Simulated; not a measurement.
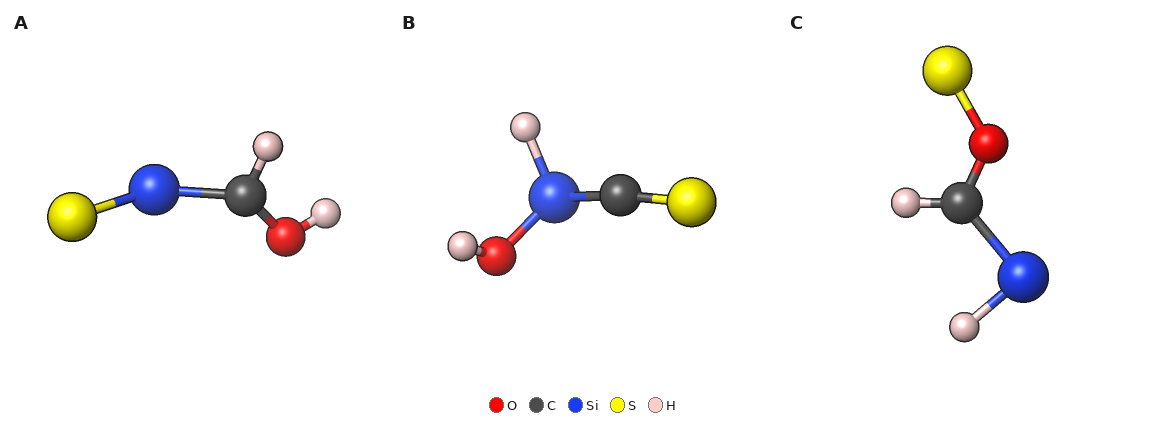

3 stationary structures of one formula. Geometries: PBE0-D4/def2-TZVP. Electronic energies: PBE-D4/def2-TZVPP, without zero-point energy. No frequency run is at hand to confirm each as a minimum.

> Which is lowest in energy, and by how much?

B is lowest (C1); A lies 46.9 kJ/mol above it (C1), C lies 289.5 kJ/mol above it (Cs).

Run times: 3 timed runs behind this (PBE-D4/def2-TZVPP; inputs of 6 atoms) took 1.8 to 3.3 s of wall time each, on 2 threads of Arm Neoverse V2. The hosts were shared with other jobs. The program was a development build.
